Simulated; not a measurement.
Input file:

```
crystal:
  periodic: [false, false, false]
  atoms:
    - { symbol: Ge, position_ang: [0.0, 0.0, 0.0] }
    - { symbol: O, position_ang: [1.1168, 0.0, 1.6228] }
    - { symbol: H, position_ang: [0.2072, -0.2814, 1.96] }
    - { symbol: H, position_ang: [1.7092, 0.0, 0.376] }
    - { symbol: H, position_ang: [-0.73, 1.2648, -0.5162] }
    - { symbol: H, position_ang: [-0.73, -1.2648, -0.5162] }
basis:
  gaussian: { orbitals: def2-SVP }
hamiltonian:
  xc: r2scan
relax:
  f_tol: 0.15
  max_steps: 25
  restrain:
    - { distance: [1, 3], at: 2.21, k: 30.0 }
    - { distance: [0, 1], at: 1.77, k: 30.0 }
    - { distance: [0, 3], at: 1.55, k: 30.0 }
output:
  orbitals: {}
```

Command:

```sh
dft run input.yaml --threads 1 --pin off --max-ram 2048MiB --backend cpu --events-out ev --progress --plain --runs-dir out
```

The fields are those of the run's last geometry, not of the input's.

Not at a stationary point (largest force 1.3 eV/Å).

The calculation used an electronic-structure code, RKS r2SCAN/def2-SVP.

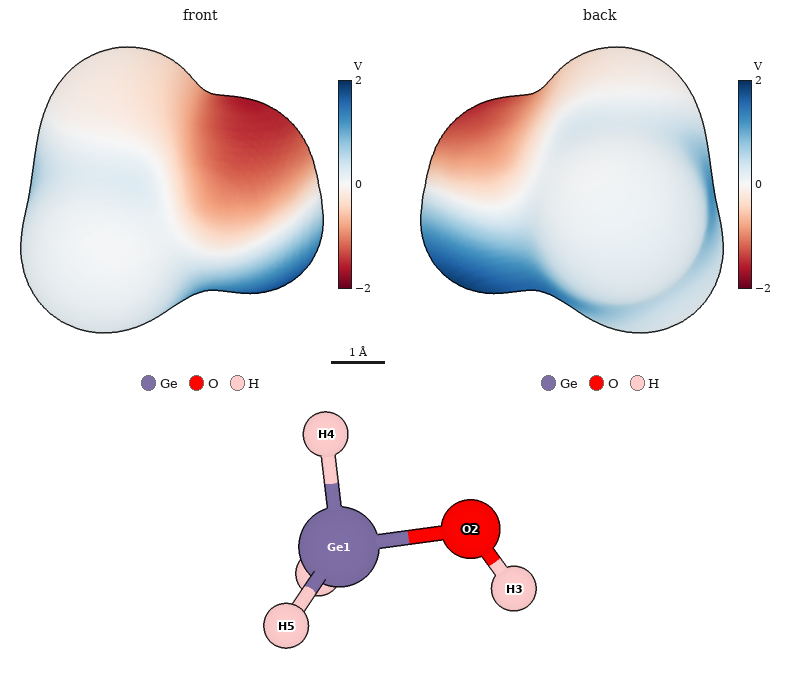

GeH₄O. The electrostatic potential painted on the density surface at 0.001 e/bohr³, seen from the front and from behind; red is negative and blue positive. The bare structure is drawn below in the same view.

> Where is the surface potential most negative and most positive?

The most negative region (about −1.6 V, or −37 kcal/mol for a unit charge) lies over O2, the most positive (about +1.8 V, or +42 kcal/mol for a unit charge) over H3. O2 is a likely acceptor of a hydrogen bond.

Cost: the r2SCAN/def2-SVP relaxation behind this (6 atoms in its input) took 25 s of wall time on one thread of Arm Neoverse V1, with a peak memory of 0.12 GiB. The host was shared with other jobs. The program was a development build.
